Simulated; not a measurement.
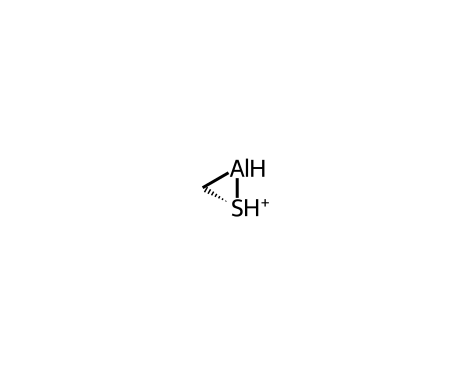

The picture comes from a calculation with the program.

State: charge +1, singlet.

Write the SMILES.

[CH2]1[AlH][SH+]1

What is the molecular formula?

CH4AlS, charge +1.

An optimisation with PBE0-D4/def2-TZVP gave a structure of which point group?

C1.

Timing: the PBE0-D4/def2-TZVP relaxation behind this (7 atoms in its input) took 18 s of wall time on 2 threads of Arm Neoverse V1. The host was shared, so the time is rough. The program was a development build.
